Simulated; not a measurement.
# Geometry relaxation, with input and output: TiPNH5Cl3 (part 1 of 2)

- system: TiPNH5Cl3
- method: RKS PBE/def2-SVP

The input holds or restrains some coordinates. It belongs to a series of runs on one base structure; here: pulled along the bonds that form and break, towards end A. Figures and captions count atoms from 1; the log counts them from 0 in places.

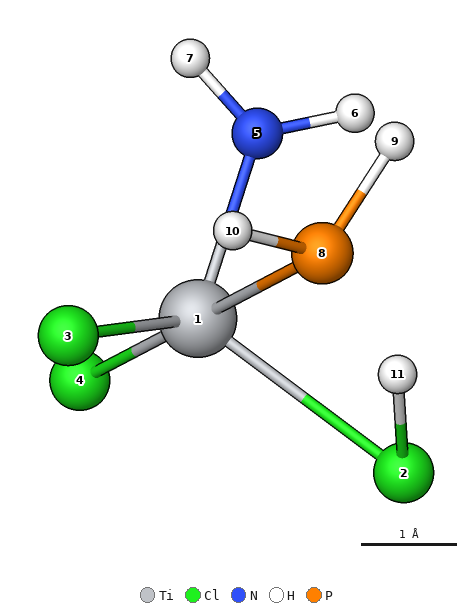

*The starting structure (ball-and-stick view, seen at a tilt; atoms are numbered from 1 in the order of the input). Sticks mark near contacts.*

## The input
```yaml
crystal:
  periodic: [false, false, false]
  atoms:
    - { symbol: Ti, position_ang: [0.0, 0.0, 0.0] }
    - { symbol: Cl, position_ang: [0.0, 0.0, 2.72] }
    - { symbol: Cl, position_ang: [2.2349, 0.0, -0.7892] }
    - { symbol: Cl, position_ang: [-1.1163, 1.9339, -0.7892] }
    - { symbol: "N", position_ang: [-0.9703, -1.681, -0.686] }
    - { symbol: H, position_ang: [-1.5052, -2.2973, -0.0095] }
    - { symbol: H, position_ang: [-0.9349, -1.9302, -1.7156] }
    - { symbol: P, position_ang: [1.4196, -2.1558, 0.8577] }
    - { symbol: H, position_ang: [0.6234, -3.3255, 0.7388] }
    - { symbol: H, position_ang: [2.5899, -2.2982, 0.066] }
    - { symbol: H, position_ang: [0.8393, -1.2745, 2.1738] }
basis:
  gaussian: { orbitals: def2-SVP }
hamiltonian:
  xc: pbe
relax:
  f_tol: 0.15
  max_steps: 25
  restrain:
    - { distance: [0, 7], at: 3.62, k: 30.0 }
    - { distance: [10, 1], at: 2.57, k: 30.0 }
    - { distance: [0, 1], at: 2.37, k: 30.0 }
    - { distance: [10, 7], at: 1.42, k: 30.0 }
```

Command:
```bash
dft run input.yaml --threads 4 --pin off --max-ram 5120MiB --backend cpu --events-out ev --progress --plain --runs-dir out
```

## The program's output
```
The last accepted step is kept in [file] (removed where the run ends without a failure and the disk answers)
Engine: dft, aarch64-unknown-linux-gnu
Functional definition: PBE
  parameter kappa = 0.804
  parameter beta = 0.06672455060314922
  exchange = pbe_x(kappa = kappa, mu = beta*pi^2/3)
  correlation = pbe_c(beta = beta)
1634 factors; their error is unknown
mean field evaluation 1: about -71489.0274 eV, gradient 6.9e1 eV
mean field evaluation 2: about -70984.8615 eV, gradient 4.0e2 eV
mean field evaluation 4: about -71476.9075 eV, gradient 9.0e1 eV
mean field evaluation 8: about -71500.1653 eV, gradient 1.0e-2 eV
mean field evaluation 16: about -71488.4447 eV, gradient 5.2e1 eV
mean field -71500.10391991 eV, -2627.5803545456 hartree, gradient 1.7e-5 eV, S^2 0.000000; 3 other end points of the search recorded, 0 dependent functions left out
the calculation of the forces begins
reference -71500.10401316 eV, -2627.5803579724 hartree; 50, 50 occupied and 92, 92 virtual orbitals, 1634 factors
relax step   1: F+E_penalty+E_count = -71500.10391991 eV  Δ(F+E_penalty+E_count) = +0.000e0 eV  max|allowed force component| = 2.306e0 eV/Å  E_restraint = 28.56960702 eV  max|allowed force component, restraints' pulls added| = 2.693e1 eV/Å  Δτ_max = 0.0000 Å  (117 SCF iters, accepted)
  distance Ti 0 - P 7 = 2.7200 Å
  distance H 10 - Cl 1 = 1.6208 Å
  distance Ti 0 - Cl 1 = 2.7200 Å
  distance H 10 - P 7 = 1.6869 Å
these checks for a lower state are left out or cut short: starts, cluster_reference, orbital_swaps, neighbouring_geometries, increment
1634 factors; their error is unknown
mean field evaluation 32: about -71500.1491 eV, gradient 1.6e-1 eV
mean field -71500.08407628 eV, -2627.5796253058 hartree, gradient 4.9e-5 eV, S^2 0.000000; 0 other end points of the search recorded, 0 dependent functions left out
[... from here on the field's lines of each further geometry are left out, up to the last ...]
relax step   2: F+E_penalty+E_count = -71500.08407628 eV  Δ(F+E_penalty+E_count) = +1.984e-2 eV  max|allowed force component| = 3.421e0 eV/Å  E_restraint = 12.42598299 eV  max|allowed force component, restraints' pulls added| = 1.690e1 eV/Å  Δτ_max = 0.1949 Å  (44 SCF iters, accepted)
relax step   3: F+E_penalty+E_count = -71500.29418038 eV  Δ(F+E_penalty+E_count) = -2.101e-1 eV  max|allowed force component| = 3.885e0 eV/Å  E_restraint = 3.24854785 eV  max|allowed force component, restraints' pulls added| = 8.854e0 eV/Å  Δτ_max = 0.1935 Å  (54 SCF iters, accepted)
relax step   4: F+E_penalty+E_count = -71501.13386351 eV  Δ(F+E_penalty+E_count) = -8.397e-1 eV  max|allowed force component| = 3.283e0 eV/Å  E_restraint = 0.37486138 eV  max|allowed force component, restraints' pulls added| = 5.087e0 eV/Å  Δτ_max = 0.1948 Å  (45 SCF iters, accepted)
relax step   5: F+E_penalty+E_count = -71502.40720687 eV  Δ(F+E_penalty+E_count) = -1.273e0 eV  max|allowed force component| = 1.649e0 eV/Å  E_restraint = 0.00945779 eV  max|allowed force component, restraints' pulls added| = 1.621e0 eV/Å  Δτ_max = 0.1947 Å  (42 SCF iters, accepted)
relax step   6: F+E_penalty+E_count = -71503.19260223 eV  Δ(F+E_penalty+E_count) = -7.854e-1 eV  max|allowed force component| = 1.287e0 eV/Å  E_restraint = 0.08711332 eV  max|allowed force component, restraints' pulls added| = 2.505e0 eV/Å  Δτ_max = 0.1948 Å  (38 SCF iters, accepted)
relax step   7: F+E_penalty+E_count = -71503.28201741 eV  Δ(F+E_penalty+E_count) = -8.942e-2 eV  max|allowed force component| = 1.208e0 eV/Å  E_restraint = 0.03219328 eV  max|allowed force component, restraints' pulls added| = 5.849e-1 eV/Å  Δτ_max = 0.2000 Å  (39 SCF iters, accepted)
relax step   8: F+E_penalty+E_count = -71503.30133087 eV  Δ(F+E_penalty+E_count) = -1.931e-2 eV  max|allowed force component| = 1.198e0 eV/Å  E_restraint = 0.03152291 eV  max|allowed force component, restraints' pulls added| = 2.285e-1 eV/Å  Δτ_max = 0.1420 Å  (38 SCF iters, accepted)
relax step   9: F+E_penalty+E_count = -71503.29190879 eV  Δ(F+E_penalty+E_count) = +9.422e-3 eV  max|allowed force component| = 1.174e0 eV/Å  E_restraint = 0.02952176 eV  max|allowed force component, restraints' pulls added| = 8.545e-1 eV/Å  Δτ_max = 0.1942 Å  (33 SCF iters, rejected (line search))
relax step  10: F+E_penalty+E_count = -71503.30712709 eV  Δ(F+E_penalty+E_count) = -5.796e-3 eV  max|allowed force component| = 1.185e0 eV/Å  E_restraint = 0.03012966 eV  max|allowed force component, restraints' pulls added| = 8.782e-2 eV/Å  Δτ_max = 0.0960 Å  (32 SCF iters, accepted)
relax step  11: F+E_penalty+E_count = -71503.30814224 eV  Δ(F+E_penalty+E_count) = -1.015e-3 eV  max|allowed force component| = 1.170e0 eV/Å  E_restraint = 0.02837432 eV  max|allowed force component, restraints' pulls added| = 2.176e-1 eV/Å  Δτ_max = 0.0987 Å  (32 SCF iters, accepted)
relax step  12: F+E_penalty+E_count = -71503.30900547 eV  Δ(F+E_penalty+E_count) = -8.632e-4 eV  max|allowed force component| = 1.181e0 eV/Å  E_restraint = 0.02423124 eV  max|allowed force component, restraints' pulls added| = 1.090e-1 eV/Å  Δτ_max = 0.1500 Å  (33 SCF iters, accepted)
relax step  13: F+E_penalty+E_count = -71503.30384992 eV  Δ(F+E_penalty+E_count) = +5.156e-3 eV  max|allowed force component| = 1.164e0 eV/Å  E_restraint = 0.02697310 eV  max|allowed force component, restraints' pulls added| = 5.849e-1 eV/Å  Δτ_max = 0.1956 Å  (39 SCF iters, rejected (line search))
relax step  14: F+E_penalty+E_count = -71503.31346475 eV  Δ(F+E_penalty+E_count) = -4.459e-3 eV  max|allowed force component| = 1.146e0 eV/Å  E_restraint = 0.02659557 eV  max|allowed force component, restraints' pulls added| = 2.112e-1 eV/Å  Δτ_max = 0.0955 Å  (32 SCF iters, accepted)
the calculation of the forces begins
reference -71503.31432964 eV, -2627.6983349271 hartree; 50, 50 occupied and 92, 92 virtual orbitals, 1634 factors
relax step  15: F+E_penalty+E_count = -71503.31423432 eV  Δ(F+E_penalty+E_count) = -7.696e-4 eV  max|allowed force component| = 1.150e0 eV/Å  E_restraint = 0.02637947 eV  max|allowed force component, restraints' pulls added| = 1.418e-1 eV/Å  Δτ_max = 0.0462 Å  (33 SCF iters, accepted)
```

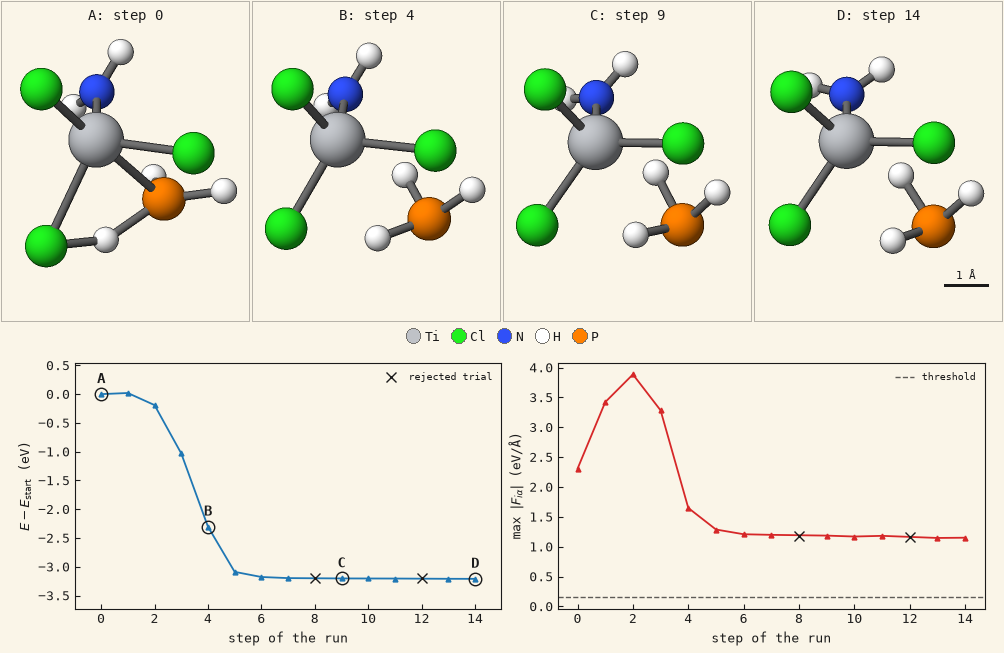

*Frames of the restrained relaxation (ball-and-stick view, seen at a tilt) above the curves, on which the letters mark them (the first geometry is step 0 here and step 1 in the log).*

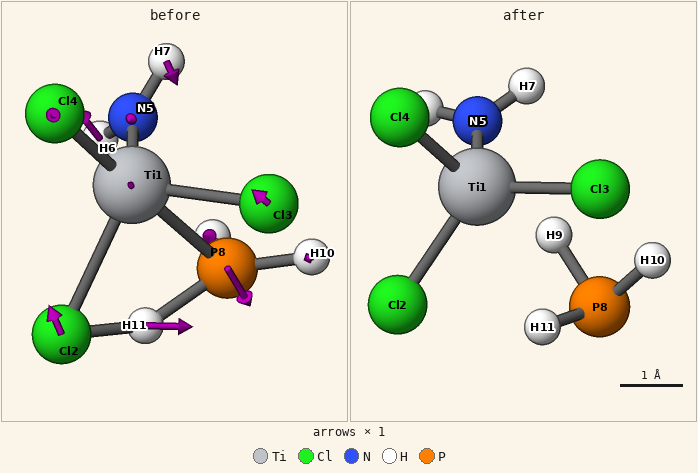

*Before (left) and after (right) the restrained relaxation, at one scale (ball-and-stick view, seen at a tilt). The pink arrows give the displacements, at true length.*

After 14 geometry steps the energy has fallen by 3.210 eV. The largest force component goes from 2.3 to 1.2 eV/Å. The line search rejected the trial steps at points 8, 12 (counted from 0) and went back. The atom that moves furthest after the best rigid fit is P8 (0.95 Å). Largest moves by element: P 0.95 Å, H 0.78 Å, Cl 0.53 Å, N 0.20 Å, Ti 0.09 Å. Among the contacts that change: Cl2–H11 1.621 → 2.571 Å, Ti1–P8 2.720 → 3.635 Å, Ti1–Cl2 2.720 → 2.332 Å, P8–H11 1.687 → 1.429 Å. Bonds break: Ti1–P8 (2.72 → 3.63 Å). Among the angles that change: H10–P8–H11 140.4° → 93.9°, H9–P8–H10 109.4° → 93.1°, H9–P8–H11 107.6° → 93.2°. (Atoms are counted from 1 in the order of the input.)

```
  distance Ti 0 - P 7 = 3.6347 Å
  distance H 10 - Cl 1 = 2.5713 Å
  distance Ti 0 - Cl 1 = 2.3317 Å
  distance H 10 - P 7 = 1.4285 Å
1634 factors; their error is unknown
mean field -71503.31423432 eV, -2627.6983314242 hartree, gradient 1.8e-5 eV, S^2 0.000000; 1 other end points of the search recorded, 0 dependent functions left out
the calculation of the forces begins
reference -71503.31432964 eV, -2627.6983349271 hartree; 50, 50 occupied and 92, 92 virtual orbitals, 1634 factors
Total energy: -71503.31432964 eV, -2627.6983349271 hartree
Atom 0 at    -0.043208    -0.028169     0.060536 Å, force    -0.426209     0.379896     1.010851 eV/Å
Atom 1 at    -0.353067     0.144592     2.365080 Å, force     0.134558    -0.066718    -1.150126 eV/Å
Atom 2 at     1.924335     0.174984    -0.903234 Å, force    -0.021315     0.032583    -0.013137 eV/Å
Atom 3 at    -1.203037     1.697096    -0.649482 Å, force     0.029566     0.004566    -0.006594 eV/Å
Atom 4 at    -0.960476    -1.477717    -0.629858 Å, force    -0.057515    -0.066826    -0.036559 eV/Å
Atom 5 at    -1.926972    -1.716515    -0.358756 Å, force     0.141782     0.031297    -0.053081 eV/Å
Atom 6 at    -0.639108    -2.056709    -1.418982 Å, force    -0.050057     0.052912     0.093992 eV/Å
Atom 7 at     1.838244    -2.854048     1.358908 Å, force     0.251031    -0.518857     0.078616 eV/Å
Atom 8 at     0.567302    -3.014185     0.703521 Å, force     0.022707     0.017318     0.020123 eV/Å
Atom 9 at     2.470432    -2.338669     0.176411 Å, force    -0.002165    -0.014972     0.001444 eV/Å
Atom 10 at     1.505955    -1.559259     1.862655 Å, force    -0.022382     0.148801     0.054473 eV/Å
Dipole moment:    -0.271678    -0.478432    -0.442899 e Å
```

## Trajectory as extended XYZ (Å, eV, eV/Å), 15 frames, from step=1 to step=15
```
11
Properties=species:S:1:pos:R:3:forces:R:3 step=1 energy=-71500.10392
Ti    0.0000    0.0000    0.0000   -0.1547  -2.3058  -0.7335
Cl    0.0000    0.0000    2.7200   -0.2694   0.1095  -1.2891
Cl    2.2349    0.0000   -0.7892   -1.1335   1.1883  -0.3440
Cl   -1.1163    1.9339   -0.7892    0.7028  -1.0062   0.6233
N    -0.9703   -1.6810   -0.6860    0.4890   2.1926   0.2878
H    -1.5052   -2.2973   -0.0095    0.6571   0.4451  -1.2746
H    -0.9349   -1.9302   -1.7156   -0.4109   0.0029   1.3922
P     1.4196   -2.1558    0.8577   -0.9917   0.5110   1.3141
H     0.6234   -3.3255    0.7388    0.2477  -0.3438  -0.0907
H     2.5899   -2.2982    0.0660   -0.0257  -0.4358   0.2604
H     0.8393   -1.2745    2.1738    0.8892  -0.3578  -0.1459
11
Properties=species:S:1:pos:R:3:forces:R:3 step=2 energy=-71500.08408
Ti   -0.0919    0.1132    0.0219    0.8177  -3.4207   0.0585
Cl   -0.0890    0.1317    2.6673   -0.2019   0.0473  -1.6611
Cl    2.2132    0.0136   -0.7893   -1.5180   1.0912  -0.0612
Cl   -1.1157    1.9349   -0.7866    0.2548  -0.3249   0.2563
N    -0.9656   -1.6542   -0.6806    0.4358   2.2466   0.5000
H    -1.4971   -2.2906   -0.0216    0.6487   0.5591  -1.1148
H    -0.9375   -1.9277   -1.7017   -0.3281   0.1345   1.2523
P     1.5035   -2.2810    0.9560   -1.0434   0.4587   1.1814
H     0.6211   -3.3411    0.7372    0.0321  -0.5627  -0.0801
H     2.5962   -2.3063    0.0657    0.0438  -0.0991   0.2471
H     0.9433   -1.4212    2.0985    0.8584  -0.1299  -0.5784
```

A run of the PBE/def2-SVP relaxation behind this (11 atoms in its input) took 45 s of wall time on 4 threads of Arm Neoverse V1, with a peak memory of 0.25 GiB. The host was shared with other jobs. The program was a development build.
